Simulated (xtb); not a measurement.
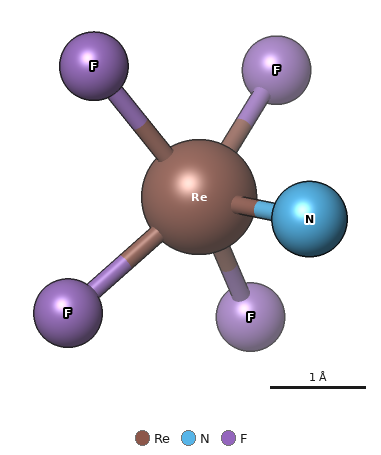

**Figure 1.** The structure as given in the input (ball-and-stick view, seen at a tilt). Sticks mark near contacts. Bond lengths as drawn: F–Re 1.90 Å and N–Re 1.72 Å.

# ReNF4 (charge −1): energy and gradient calculation

System: ReNF4, charge −1, multiplicity 4.
Method: GFN2-xTB (xtb 6.7.1).

The geometry is that of the parent species in another charge or spin state. The geometry comes from this level: GFN2-xTB.

## Input file (struc.xyz)
```
6
[ReNF4]-
Re    -0.000340     0.000220    -0.007110
N      0.003450    -0.006160     1.714510
F      1.856000     0.011150    -0.428170
F     -0.014530     1.858290    -0.420000
F     -1.857600    -0.008720    -0.424790
F      0.013010    -1.854780    -0.434440
```

Launched with:
```bash
xtb --chrg -1 -u 3 --grad -- struc.xyz | tee run.log
```

## The program's output
```
* xtb version 6.7.1
   ID    Z sym.   atoms
    1   75 Re     1
    2    7 N      2
    3    9 F      3-6

           -------------------------------------------------
          |                Calculation Setup                |
           -------------------------------------------------

          program call               : xtb --chrg -1 -u 3 --grad -- struc.xyz
          coordinate file            : struc.xyz
          omp threads                :                     1

           -------------------------------------------------
          |                 G F N 2 - x T B                 |
           -------------------------------------------------

      * Hamiltonian:
        H0-scaling (s, p, d)           1.850000    2.230000    2.230000
        zeta-weighting                 0.500000
      * Dispersion:
        s8                             2.700000
        a1                             0.520000
        a2                             5.000000
        s9                             5.000000
      * Repulsion:
        kExp                           1.500000    1.000000
        rExp                           1.000000
      * Coulomb:
        alpha                          2.000000
        third order                    shell-resolved
        anisotropic                    true
        a3                             3.000000
        a5                             4.000000
        cn-shift                       1.200000
        cn-exp                         4.000000
        max-rad                        5.000000

          ...................................................
          :                      SETUP                      :
          :.................................................:
          :  # basis functions                  30          :
          :  # atomic orbitals                  29          :
          :  # shells                           13          :
          :  # electrons                        41          :
          :  max. iterations                   250          :
          :  Hamiltonian                  GFN2-xTB          :
          :  restarted?                      false          :
          :  GBSA solvation                  false          :
          :  PC potential                    false          :
          :  electronic temp.          300.0000000     K    :
          :  accuracy                    1.0000000          :
          :  -> integral cutoff          0.2500000E+02      :
          :  -> integral neglect         0.1000000E-07      :
          :  -> SCF convergence          0.1000000E-05 Eh   :
          :  -> wf. convergence          0.1000000E-03 e    :
          :  Broyden damping             0.4000000          :
          :  net charge                         -1          :
          :  unpaired electrons                  3          :
          ...................................................

 iter      E             dE          RMSdq      gap      omega  full diag
   1    -24.5750290 -0.245750E+02  0.215E+01    0.00       0.0  T
   2    -24.0591077  0.515921E+00  0.336E+01    0.00       1.0  T
   3    -25.1676814 -0.110857E+01  0.109E+01    0.00       1.0  T
   4    -25.4267461 -0.259065E+00  0.418E+00    0.00       1.0  T
   5    -25.4249739  0.177221E-02  0.326E+00    0.00       1.0  T
   6    -25.4273935 -0.241967E-02  0.178E+00    0.01       1.0  T
   7    -25.4226242  0.476936E-02  0.296E+00    0.01       1.0  T
   8    -25.4307784 -0.815419E-02  0.167E+00    0.01       1.0  T
   9    -25.4184584  0.123200E-01  0.286E+00    0.00       1.0  T
  10    -25.4314177 -0.129593E-01  0.101E+00    0.00       1.0  T
  11    -25.4331299 -0.171226E-02  0.328E-01    0.00       1.0  T
  12    -25.4332007 -0.707926E-04  0.218E-01    0.00       1.0  T
  13    -25.4332433 -0.425834E-04  0.927E-02    0.00       1.0  T
  14    -25.4332509 -0.758356E-05  0.583E-02    0.00       1.0  T
  15    -25.4332496  0.128047E-05  0.637E-02    0.00       1.0  T
  16    -25.4332529 -0.329137E-05  0.435E-02    0.00       1.0  T
  17    -25.4332560 -0.305799E-05  0.652E-03    0.00       6.3  T
  18    -25.4332560 -0.731356E-07  0.126E-03    0.00      32.4  T
  19    -25.4332561 -0.191371E-08  0.506E-04    0.00      80.6  T
  20    -25.4332561  0.729948E-09  0.849E-04    0.00      48.1  T

   *** convergence criteria satisfied after 20 iterations ***

         #    Occupation            Energy/Eh            Energy/eV
      -------------------------------------------------------------
         1        2.0000           -0.6993804             -19.0311
       ...           ...                  ...                  ...
        16        2.0000           -0.3098460              -8.4313
        17        2.0000           -0.3092707              -8.4157
        18        1.8052           -0.2891465              -7.8681
        19        1.8018           -0.2891261              -7.8675
        20        1.3930           -0.2873855              -7.8202
        21        1.0000           -0.2166964              -5.8966
        22        0.5054           -0.1544948              -4.2040 (HOMO)
        23        0.4946           -0.1544537              -4.2029 (LUMO)
        24                         -0.0834774              -2.2715
        25                          0.0140691               0.3828
        26                          0.8113580              22.0782
        27                          0.8374562              22.7883
       ...                                ...                  ...
        29                          1.0524193              28.6378
      -------------------------------------------------------------
                  HL-Gap            0.0000411 Eh            0.0011 eV
             Fermi-level           -0.2211363 Eh           -6.0174 eV

 SCC (total)                   0 d,  0 h,  0 min,  0.005 sec
 SCC setup                      ...        0 min,  0.000 sec (  1.261%)
 Dispersion                     ...        0 min,  0.000 sec (  0.338%)
 classical contributions        ...        0 min,  0.000 sec (  0.186%)
 integral evaluation            ...        0 min,  0.001 sec ( 15.222%)
 iterations                     ...        0 min,  0.003 sec ( 56.889%)
 molecular gradient             ...        0 min,  0.001 sec ( 24.662%)
 printout                       ...        0 min,  0.000 sec (  1.303%)

         :::::::::::::::::::::::::::::::::::::::::::::::::::::
         ::                     SUMMARY                     ::
         :::::::::::::::::::::::::::::::::::::::::::::::::::::
         :: total energy             -25.392450704952 Eh    ::
         :: gradient norm              0.173016848889 Eh/a0 ::
         :: HOMO-LUMO gap              0.001119318827 eV    ::
         ::.................................................::
         :: SCC energy               -25.433255006280 Eh    ::
         :: -> isotropic ES            0.177348731184 Eh    ::
         :: -> anisotropic ES         -0.009829121122 Eh    ::
         :: -> anisotropic XC         -0.017744357601 Eh    ::
         :: -> dispersion             -0.003999367014 Eh    ::
         :: repulsion energy           0.040804301328 Eh    ::
         :: add. restraining           0.000000000000 Eh    ::
         :: total charge              -0.999999999806 e     ::
         :::::::::::::::::::::::::::::::::::::::::::::::::::::

           -------------------------------------------------
          |                Property Printout                |
           -------------------------------------------------

    * Orbital Energies and Occupations

         #    Occupation            Energy/Eh            Energy/eV
      -------------------------------------------------------------
         1        2.0000           -0.6993804             -19.0311
       ...           ...                  ...                  ...
        10        2.0000           -0.3280585              -8.9269
        11        2.0000           -0.3255753              -8.8594
        12        2.0000           -0.3231933              -8.7945
        13        2.0000           -0.3231524              -8.7934
        14        2.0000           -0.3127314              -8.5099
        15        2.0000           -0.3099225              -8.4334
        16        2.0000           -0.3098460              -8.4313
        17        2.0000           -0.3092707              -8.4157
        18        1.8052           -0.2891465              -7.8681
        19        1.8018           -0.2891261              -7.8675
        20        1.3930           -0.2873855              -7.8202
        21        1.0000           -0.2166964              -5.8966
        22        0.5054           -0.1544948              -4.2040 (HOMO)
        23        0.4946           -0.1544537              -4.2029 (LUMO)
        24                         -0.0834774              -2.2715
        25                          0.0140691               0.3828
        26                          0.8113580              22.0782
        27                          0.8374562              22.7883
        28                          1.0480245              28.5182
        29                          1.0524193              28.6378
      -------------------------------------------------------------
                  HL-Gap            0.0000411 Eh            0.0011 eV
             Fermi-level           -0.2211363 Eh           -6.0174 eV

     #   Z          covCN         q      C6AA      α(0)
     1  75 Re       3.614     0.653   443.167    51.930
     2   7 N        0.822    -0.201    25.870     7.404
     3   9 F        0.698    -0.363    13.076     4.270
     4   9 F        0.698    -0.363    13.076     4.270
     5   9 F        0.698    -0.363    13.078     4.270
     6   9 F        0.698    -0.363    13.077     4.270

 Mol. C6AA /au·bohr⁶  :       1542.813012
 Mol. C8AA /au·bohr⁸  :     110489.228910
 Mol. α(0) /au        :         76.412755

Wiberg/Mayer (AO) data.
largest (>0.10) Wiberg bond orders for each atom

 ---------------------------------------------------------------------------
     #   Z sym  total        # sym  WBO       # sym  WBO       # sym  WBO
 ---------------------------------------------------------------------------
     1  75 Re   5.488 --     2 N    1.899     4 F    0.898     6 F    0.898
                             5 F    0.897     3 F    0.897
     2   7 N    2.028 --     1 Re   1.899
     3   9 F    1.023 --     1 Re   0.897
     4   9 F    1.024 --     1 Re   0.898
     5   9 F    1.023 --     1 Re   0.897
     6   9 F    1.024 --     1 Re   0.898
 ---------------------------------------------------------------------------

Topologies differ in total number of bonds
Writing topology from bond orders to xtbtopo.mol

molecular dipole:
                 x           y           z       tot (Debye)
 q only:        0.001      -0.001       0.510
   full:       -0.002       0.004      -0.968       2.461
molecular quadrupole (traceless):
                xx          xy          yy          xz          yz          zz
 q only:       -2.942       0.028      -2.937       0.003      -0.036       5.880
  q+dip:       -3.399       0.031      -3.391       0.005      -0.042       6.790
   full:       -3.255       0.028      -3.245       0.004      -0.041       6.500

           -------------------------------------------------
          | TOTAL ENERGY              -25.392450704952 Eh   |
          | GRADIENT NORM               0.173016848889 Eh/α |
          | HOMO-LUMO GAP               0.001119318827 eV   |
           -------------------------------------------------

------------------------------------------------------------------------
------------------------------------------------------------------------
 total:
 *  cpu-time:     0 d,  0 h,  0 min,  0.012 sec
 * ratio c/w:     1.000 speedup
 SCF:
 *  cpu-time:     0 d,  0 h,  0 min,  0.005 sec
 * ratio c/w:     1.000 speedup
```

## Standard error
```
normal termination of xtb
```

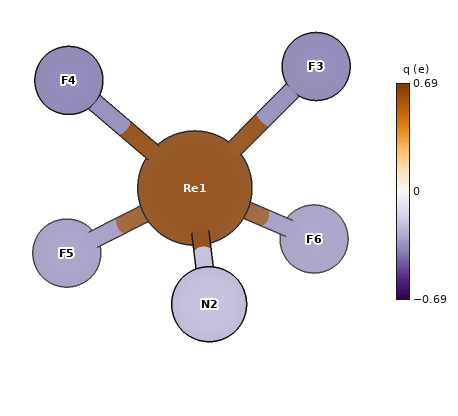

**Figure 2.** Mulliken charges, as the colour of each atom (ball-and-stick view, seen at a tilt; atoms are numbered from 1 in the order of the input). By element: Re +0.65, N −0.20 and F −0.36 e.

## Results in brief

| quantity | value |
| --- | --- |
| outcome | converged |
| electrons treated | 41 |
| total energy | −25.392451 hartree |
| dispersion energy | −0.003999 hartree |
| basis functions | 30 |
| largest force | 6.460 eV/Å |
| hardware | 1 thread of Intel Xeon (Sapphire Rapids), 16 GiB of memory available, shared host |
| peak memory | 0.072 GiB |
